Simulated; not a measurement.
# C2H3NSi: what the fields show

Input

```
crystal:
  periodic: [false, false, false]
  atoms:
    - { symbol: C, position_ang: [-2.3241, 0.28937, -1.23624] }
    - { symbol: Si, position_ang: [-0.88515, -0.19346, -0.44411] }
    - { symbol: "N", position_ang: [0.56105, -0.46864, 0.33677] }
    - { symbol: C, position_ang: [1.57556, 0.13141, 0.80456] }
    - { symbol: H, position_ang: [-3.00723, -0.51397, -1.51506] }
    - { symbol: H, position_ang: [1.04128, -1.32736, 0.67377] }
    - { symbol: H, position_ang: [1.72129, 1.2119, 0.78105] }
basis:
  gaussian: { orbitals: def2-SVP }
hamiltonian:
  xc: b3lyp
  dispersion: d4
relax:
  f_tol: 0.02
  max_steps: 50
output:
  orbitals: {}
```

Command:

```sh
dft run input.yaml --threads 1 --pin off --max-ram 2048MiB --backend cpu --events-out ev --progress --plain --runs-dir out
```

The fields are those of the relaxed geometry.

These are results of RKS B3LYP-D4/def2-SVP, not measurements.

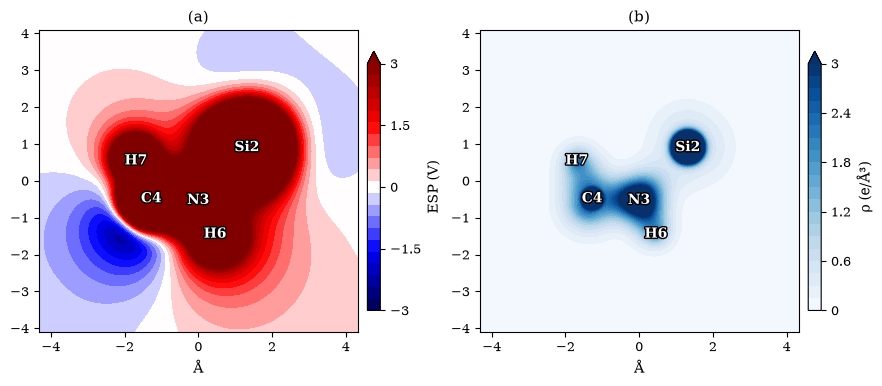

Figure 1. (a) electrostatic potential; (b) electron density on the plane of atoms N3, C4 and H7.

**Interpret the plot.**

Atoms in the plane: Si, N, C and H.
C–N (1.28 Å): ρ at the midpoint is about 2.7 e/Å³.
Si–N (1.95 Å): ρ is about 0.7 e/Å³ halfway.
N–H (1.02 Å): ρ at the midpoint is about 2.8 e/Å³.
C–H (1.11 Å): the density is about 1.9 e/Å³ at the midpoint.
In this plane, outside the dense part of the molecule, the potential is most negative (−2.2 V) near C4.

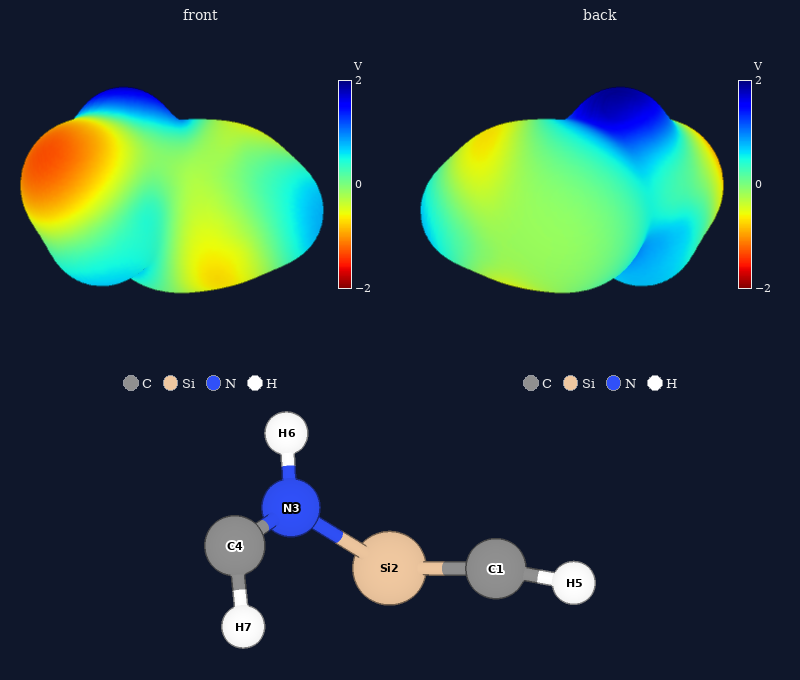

Figure 2. The molecular electrostatic potential painted on the density surface at 0.001 e/bohr³, seen from the front and from behind; the colour scale runs from red (negative) to blue (positive). The bare structure is drawn below in the same view.

**Which sites attract a positive test charge, and which a negative one?**

A positive charge is drawn to the negative regions and a negative charge to the positive ones. The most negative region (about −1.3 V) lies over C4, the most positive (about +1.9 V) over H6.

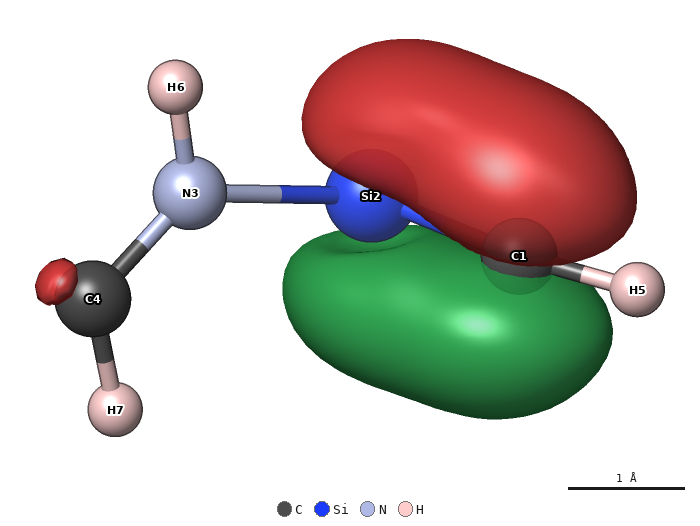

Figure 3. The HOMO−1 at ±0.15 Å⁻³ᐟ² (green and red are the two phases), seen across its widest extent.

**Describe this orbital and give its energy.**

Its weight (Hirshfeld) is mainly on C1 (about 50 %) and Si2 (about 40 %); π-bonding across C1–Si2. Its energy is −6.50 eV.

Time and hardware: the B3LYP-D4/def2-SVP relaxation behind this (7 atoms in its input) took 55 s of wall time on one thread of Intel Xeon 6975P-C (Granite Rapids). The host was shared, and the program was a development build.
